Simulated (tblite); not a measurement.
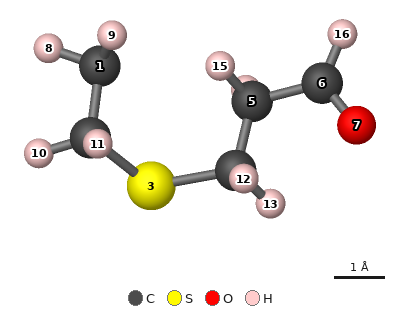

Starting structure of C$_{5}$H$_{9}$OS (multiplicity 2). Style: ball-and-stick. Shown face on.

Level of theory: tblite, GFN2-xTB geometry optimisation, gas phase.

```xyz
16

C    -1.7907    0.8413   -0.5832
C    -2.1835   -0.2599    0.3641
S    -0.9202   -1.5417    0.2864
C     0.6985   -1.0552    0.8886
C     1.2302   -0.0119   -0.0255
C     2.5929    0.4636    0.3758
O     3.0952   -0.0330    1.3699
H    -2.7233    1.0365   -1.1883
H    -1.6451    1.8139   -0.0447
H    -3.1954   -0.6359    0.1123
H    -2.2423    0.1511    1.3949
H     0.6490   -0.6761    1.9542
H     1.4221   -1.9177    0.8473
H     1.3154   -0.3081   -1.0793
H     0.5623    0.9073    0.0352
H     3.1276    1.2348   -0.1839
```

Question: What does the optimiser find from here?

Answer: The atom that moves furthest after the best rigid fit is H8 (0.76 Å). By element the largest moves are H 0.76 Å, O 0.61 Å, C 0.51 Å, S 0.27 Å. Some distances before and after: C2–S3 1.801 → 1.932 Å, C1–C2 1.505 → 1.427 Å, C1–H8 1.129 → 1.074 Å, C1–H9 1.121 → 1.074 Å. Among the angles between lasting bonds that change: C2–C1–H8 104.4° → 120.3°, H8–C1–H9 102.4° → 118.2°, C2–S3–C4 115.2° → 100.1°. Among other motions, groups turn about S3–C4 by about 25°. After 131 geometry steps the energy has fallen by 32.0 kcal/mol.

Final geometry:

```xyz
16

C    -1.8370    0.9829   -0.0916
C    -2.2411   -0.2564    0.4878
S    -0.9884   -1.6597    0.0486
C     0.5293   -0.9675    0.7659
C     1.2689   -0.0809   -0.2234
C     2.4751    0.5784    0.3774
O     2.8208    0.4953    1.5214
H    -1.9767    1.1604   -1.1414
H    -1.2753    1.7022    0.4751
H    -3.1437   -0.6807    0.0538
H    -2.2742   -0.2661    1.5737
H     0.2646   -0.4153    1.6672
H     1.1425   -1.8228    1.0490
H     1.5821   -0.6566   -1.0983
H     0.6000    0.7080   -0.5890
H     3.0456    1.1875   -0.3524
```

The end point in the same view:

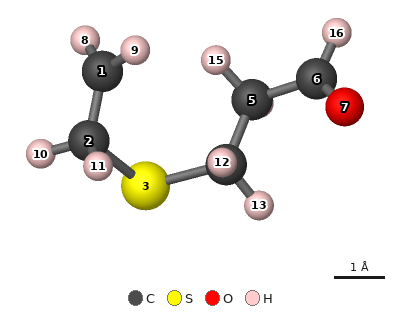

The GFN2-xTB geometry optimisation behind this (16 atoms in its input) needed 0.69 s of wall time on one thread of Arm Neoverse V2, with a peak memory of 0.18 GiB. The host was shared with other jobs, which can slow a run.
